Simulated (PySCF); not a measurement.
**C₆H₁₀O: a tour of settings**

Aim: see how C₆H₁₀O (`C=C[C@@H]1CCCO1`) answers to the choice of functional, basis, grid and SCF options, and what happens with inputs that are wrong on purpose.

Programs: PySCF 2.14.0, with density-fitted response routines of our own. Each step states its level of theory. These are calculated values for one molecule in the gas phase, unless marked as measured. Atoms are numbered from 0 throughout.

## 1. The starting structure

17 atoms, charge 0, multiplicity 1; geometry from: GFN2-xTB.

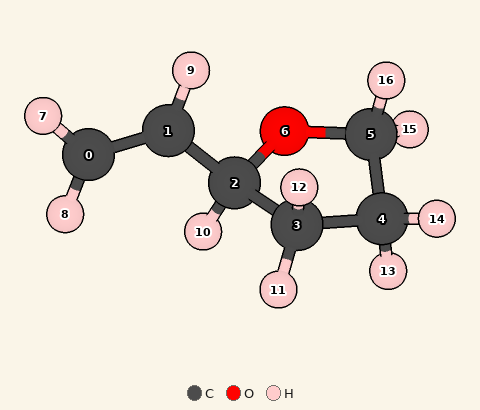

As it starts; carbon dark grey, oxygen red, hydrogen pink, atoms numbered.

## 2. Spin-spin couplings: BP86/6-31G*

Job settings and geometry (Å):

```
{"job": {"kind": "j", "xc": "BP86", "basis": "6-31G*", "scf": {"conv": 1e-11}}, "charge": 0, "multiplicity": 1}
C      2.793696     0.283358    -0.517634
C      1.509130     0.566543    -0.615268
C      0.474969     0.147098     0.387033
C     -0.380771    -1.025129    -0.137008
C     -1.770635    -0.688571     0.395355
C     -1.745060     0.836363     0.326191
O     -0.427860     1.215092     0.668909
H      3.503874     0.584674    -1.268278
H      3.188696    -0.267813     0.319966
H      1.122985     1.127397    -1.455269
H      0.966140    -0.125617     1.331873
H     -0.004975    -1.985338     0.207685
H     -0.381646    -1.019522    -1.228603
H     -1.869887    -1.014604     1.431176
H     -2.574693    -1.121367    -0.194992
H     -2.425234     1.319781     1.030364
H     -1.985727     1.179686    -0.691411
```

Method: BP86/6-31G* indirect spin-spin coupling, non-relativistic, gas phase.

The run is started by

```sh
> OMP_NUM_THREADS=1 python probes_run.py task.json out
```

One launch serves the whole session: the jobs run in the order shown.

Log:

```text
final grid: 132176 points
cycle   1  E = -309.6930880100  dE =  7.159e-01  |g| = 7.428e-01  |ddm| = 3.756e+00
cycle   2  E = -309.4705580771  dE =  2.225e-01  |g| = 1.275e+00  |ddm| = 2.495e+00
cycle   3  E = -309.8122457085  dE = -3.417e-01  |g| = 2.272e-01  |ddm| = 1.860e+00
cycle   4  E = -309.8231457850  dE = -1.090e-02  |g| = 4.988e-02  |ddm| = 2.664e-01
cycle   5  E = -309.8235363789  dE = -3.906e-04  |g| = 2.836e-02  |ddm| = 6.260e-02
cycle   6  E = -309.8237124540  dE = -1.761e-04  |g| = 1.224e-02  |ddm| = 3.458e-02
cycle   7  E = -309.8237517701  dE = -3.932e-05  |g| = 2.292e-03  |ddm| = 1.283e-02
cycle   8  E = -309.8237530248  dE = -1.255e-06  |g| = 4.027e-04  |ddm| = 2.717e-03
cycle   9  E = -309.8237530741  dE = -4.929e-08  |g| = 4.853e-05  |ddm| = 5.338e-04
cycle  10  E = -309.8237530747  dE = -5.512e-10  |g| = 1.796e-05  |ddm| = 8.410e-05
cycle  11  E = -309.8237530747  dE = -4.775e-11  |g| = 1.210e-05  |ddm| = 3.281e-05
cycle  12  E = -309.8237530747  dE = -3.581e-11  |g| = 1.711e-06  |ddm| = 1.458e-05
cycle  13  E = -309.8237530747  dE = -1.023e-12  |g| = 4.605e-07  |ddm| = 2.381e-06
converged SCF energy = -309.8237530747

Indirect spin-spin couplings (Hz)
  i      j    bonds     total        FC       PSO       DSO        SD
  0 C    1 C    1     83.016    90.905    -8.042     0.153         -
  0 C    2 C    2      2.192     2.341    -0.140    -0.008         -
  0 C    3 C    3      3.472     3.406     0.094    -0.028         -
  0 C    4 C    4      0.294     0.304     0.054    -0.064         -
  0 C    6 O    3     -2.651    -2.585    -0.098     0.031         -
  0 C    7 H    1    154.939   153.981     0.296     0.662         -
  0 C    8 H    1    153.169   152.186     0.277     0.706         -
  0 C    9 H    2     -0.578     1.051    -1.112    -0.517         -
  0 C   10 H    3      4.037     4.217    -0.248     0.068         -
  0 C   15 H    5      0.400     0.497     0.208    -0.305         -
  1 C    2 C    1     60.696    61.684    -1.276     0.288         -
  1 C    3 C    2     -0.506    -0.450    -0.103     0.047         -
  1 C    4 C    3      1.268     1.301     0.019    -0.052         -
  1 C    5 C    3      0.733     0.718     0.057    -0.042         -
  1 C    6 O    2     -3.739    -3.937     0.222    -0.024         -
  1 C    7 H    2     -2.596    -0.835    -1.255    -0.506         -
  1 C    8 H    2     -2.236    -0.370    -1.392    -0.474         -
  1 C    9 H    1    153.127   152.227    -0.129     1.029         -
  1 C   10 H    2      2.552     2.774    -0.207    -0.015         -
  1 C   11 H    3      1.068     1.106     0.069    -0.107         -
  1 C   12 H    3      5.504     5.329    -0.151     0.325         -
  1 C   13 H    4     -0.315    -0.215     0.197    -0.297         -
  1 C   14 H    4     -0.396    -0.310     0.172    -0.259         -
  1 C   15 H    4     -0.466    -0.344     0.232    -0.354         -
  2 C    3 C    1     45.675    45.907    -0.518     0.286         -
  2 C    4 C    2      2.040     2.101    -0.116     0.055         -
  2 C    5 C    2     -1.253    -1.025    -0.235     0.008         -
  2 C    6 O    1     19.563    20.091    -0.363    -0.166         -
  2 C    7 H    3     10.586    10.793     0.181    -0.388         -
  2 C    8 H    3      6.544     6.565    -0.164     0.142         -
  2 C    9 H    2      2.694     2.833    -0.111    -0.029         -
  2 C   10 H    1    154.720   153.651    -0.282     1.351         -
  2 C   11 H    2      1.144     1.183    -0.079     0.040         -
  2 C   12 H    2     -2.067    -2.010    -0.140     0.083         -
  2 C   13 H    3      0.251     0.290    -0.051     0.013         -
  2 C   14 H    3      6.187     6.325     0.261    -0.398         -
  2 C   15 H    3      7.121     7.335     0.282    -0.497         -
  2 C   16 H    3     -0.422    -0.297     0.059    -0.184         -
  3 C    4 C    1     42.085    42.238    -0.389     0.236         -
  3 C    5 C    2      0.193     0.265    -0.120     0.049         -
  3 C    6 O    2     -0.376    -0.521     0.155    -0.009         -
  3 C    7 H    4     -1.380    -1.308     0.160    -0.232         -
  3 C    8 H    4     -1.328    -1.325     0.038    -0.041         -
  3 C    9 H    3      1.369     1.388    -0.010    -0.009         -
  3 C   10 H    2     -0.491    -0.417    -0.073    -0.001         -
  3 C   11 H    1    144.737   143.160     0.585     0.993         -
  3 C   12 H    1    144.589   142.953     0.582     1.054         -
  3 C   13 H    2     -1.998    -1.947     0.019    -0.069         -
  3 C   14 H    2     -1.452    -1.410     0.089    -0.131         -
  3 C   15 H    3      5.488     5.634     0.320    -0.467         -
  3 C   16 H    3      0.919     0.938     0.007    -0.026         -
  4 C    5 C    1     41.139    41.456    -0.563     0.246         -
  4 C    6 O    2      0.097    -0.333     0.439    -0.009         -
  4 C    7 H    5     -0.177    -0.093     0.170    -0.254         -
  4 C    8 H    5     -0.185    -0.133     0.131    -0.183         -
  4 C   10 H    3      0.154     0.190     0.083    -0.120         -
  4 C   11 H    2     -1.975    -1.942     0.098    -0.131         -
  4 C   12 H    2     -1.792    -1.750     0.020    -0.062         -
  4 C   13 H    1    144.001   142.339     0.672     0.989         -
  4 C   14 H    1    141.114   139.462     0.704     0.948         -
  4 C   15 H    2     -0.584    -0.475     0.034    -0.143         -
  4 C   16 H    2      0.452     0.579    -0.049    -0.077         -
  5 C    6 O    1     18.880    19.325    -0.300    -0.145         -
  5 C    7 H    5      0.331     0.423     0.166    -0.257         -
  5 C    8 H    5      0.154     0.235     0.179    -0.260         -
  5 C   10 H    3      1.749     1.911     0.239    -0.400         -
  5 C   11 H    3      6.203     6.344     0.308    -0.448         -
  5 C   12 H    3      0.254     0.320    -0.057    -0.009         -
  5 C   13 H    2     -2.766    -2.624    -0.099    -0.044         -
  5 C   14 H    2      1.358     1.415     0.030    -0.087         -
  5 C   15 H    1    151.110   150.119    -0.063     1.055         -
  5 C   16 H    1    147.256   146.203    -0.047     1.099         -
  6 O    7 H    4     -0.351    -0.383    -0.110     0.142         -
  6 O    8 H    4      0.429     0.377    -0.044     0.095         -
  6 O    9 H    3     -1.281    -1.334     0.131    -0.078         -
  6 O   10 H    2     -8.764    -8.388    -0.374    -0.002         -
  6 O   11 H    3     -1.626    -1.740    -0.124     0.238         -
  6 O   12 H    3      0.166     0.186    -0.135     0.114         -
  6 O   13 H    3      0.153     0.110    -0.005     0.048         -
  6 O   14 H    3     -2.183    -2.387    -0.062     0.266         -
  6 O   15 H    2    -11.451   -10.943    -0.549     0.041         -
  6 O   16 H    2     -4.536    -4.230    -0.368     0.062         -
  7 H    8 H    2     -2.033    -0.717     2.082    -3.397         -
  7 H    9 H    3      9.204     9.908    -0.114    -0.589         -
  7 H   10 H    4     -1.604    -0.882     0.809    -1.530         -
  7 H   11 H    5     -0.281     0.115     0.474    -0.870         -
  7 H   12 H    5     -0.170     0.097     0.277    -0.543         -
  7 H   13 H    6     -0.393    -0.011     0.615    -0.997         -
  7 H   14 H    6     -0.439    -0.096     0.553    -0.896         -
  7 H   15 H    6     -0.364     0.038     0.642    -1.045         -
  7 H   16 H    6     -0.330    -0.059     0.381    -0.653         -
  8 H    9 H    3     13.765    15.578     1.381    -3.194         -
  8 H   10 H    4     -0.395    -0.933    -1.208     1.745         -
  8 H   11 H    5      0.152     0.085    -0.266     0.332         -
  8 H   12 H    5     -0.327    -0.015     0.334    -0.646         -
  8 H   13 H    6     -0.173    -0.005     0.289    -0.457         -
  8 H   14 H    6     -0.417    -0.088     0.570    -0.899         -
  8 H   15 H    6     -0.421    -0.056     0.615    -0.980         -
  8 H   16 H    6     -0.425    -0.040     0.606    -0.991         -
  9 H   10 H    3      5.828     6.922     1.518    -2.613         -
  9 H   11 H    4     -0.681    -0.130     0.825    -1.376         -
  9 H   13 H    5     -0.313     0.155     0.894    -1.363         -
  9 H   15 H    5     -0.335     0.084     0.705    -1.124         -
  9 H   16 H    5      0.357     0.016    -0.681     1.022         -
 10 H   11 H    3      5.538     5.443    -0.539     0.634         -
 10 H   12 H    3      7.281     8.255     1.326    -2.300         -
 10 H   14 H    4     -1.354    -0.669     1.150    -1.835         -
 10 H   15 H    4     -1.246    -0.671     0.860    -1.435         -
 10 H   16 H    4     -0.515     0.319     1.415    -2.248         -
 11 H   12 H    2    -13.538   -12.731     1.128    -1.935         -
 11 H   13 H    3      5.948     6.069    -0.260     0.139         -
 11 H   14 H    3     -0.335     0.267     0.566    -1.168         -
 11 H   16 H    4     -1.099    -0.382     1.155    -1.873         -
 12 H   13 H    3      9.878    10.950     1.503    -2.575         -
 12 H   14 H    3      5.764     5.868    -0.285     0.181         -
 12 H   15 H    4     -1.137    -0.380     1.140    -1.897         -
 13 H   14 H    2    -12.689   -11.790     1.281    -2.180         -
 13 H   15 H    3      6.040     6.178    -0.269     0.131         -
 13 H   16 H    3      8.676     9.803     1.495    -2.622         -
 14 H   15 H    3     -0.388     0.201     0.560    -1.150         -
 14 H   16 H    3      3.384     3.484    -0.262     0.162         -
 15 H   16 H    2     -9.256    -8.339     1.037    -1.954         -
```

Run time: 17 s. Hardware: 1 thread of Arm Neoverse V2, shared host.

The basis is not made for couplings: without tight functions at the nuclei these values are rough.

Couplings of 1 Hz or more, nine at most for each number of bonds (isotopes 13C, 1H, 17O):

| pair | bonds | J (Hz) | Fermi contact (Hz) | dihedral (°) |
| --- | --- | --- | --- | --- |
| C0–H7 | 1 | 154.9 | 154.0 | – |
| C2–H10 | 1 | 154.7 | 153.7 | – |
| C0–H8 | 1 | 153.2 | 152.2 | – |
| C1–H9 | 1 | 153.1 | 152.2 | – |
| C5–H15 | 1 | 151.1 | 150.1 | – |
| C5–H16 | 1 | 147.3 | 146.2 | – |
| C3–H11 | 1 | 144.7 | 143.2 | – |
| C3–H12 | 1 | 144.6 | 143.0 | – |
| C4–H13 | 1 | 144.0 | 142.3 | – |
| H11–H12 | 2 | -13.5 | -12.7 | – |
| H13–H14 | 2 | -12.7 | -11.8 | – |
| O6–H15 | 2 | -11.5 | -10.9 | – |
| H15–H16 | 2 | -9.3 | -8.3 | – |
| O6–H10 | 2 | -8.8 | -8.4 | – |
| O6–H16 | 2 | -4.5 | -4.2 | – |
| C1–O6 | 2 | -3.7 | -3.9 | – |
| C5–H13 | 2 | -2.8 | -2.6 | – |
| C2–H9 | 2 | 2.7 | 2.8 | – |
| H8–H9 | 3 | 13.8 | 15.6 | 179 |
| C2–H7 | 3 | 10.6 | 10.8 | 179 |
| H12–H13 | 3 | 9.9 | 10.9 | 161 |
| H7–H9 | 3 | 9.2 | 9.9 | -1 |
| H13–H16 | 3 | 8.7 | 9.8 | -161 |
| H10–H12 | 3 | 7.3 | 8.3 | -147 |
| C2–H15 | 3 | 7.1 | 7.3 | 147 |
| C2–H8 | 3 | 6.5 | 6.6 | -1 |
| C5–H11 | 3 | 6.2 | 6.3 | 155 |
| H7–H10 | 4 | -1.6 | -0.9 | – |
| C3–H7 | 4 | -1.4 | -1.3 | – |
| H10–H14 | 4 | -1.4 | -0.7 | – |
| C3–H8 | 4 | -1.3 | -1.3 | – |
| H10–H15 | 4 | -1.2 | -0.7 | – |
| H12–H15 | 4 | -1.1 | -0.4 | – |
| H11–H16 | 4 | -1.1 | -0.4 | – |

The spin-dipole term was not solved, so all couplings lack that part.

The response was solved for the nuclei of C, H alone, so couplings that need other nuclei can be missing.

Quadrupole couplings from the field gradients of the same density:

| atom | isotope | eQq/h (MHz) | η |
| --- | --- | --- | --- |
| O6 | 17O | -10.7 | 1.00 |

(Part 1 of 2 ends here.)
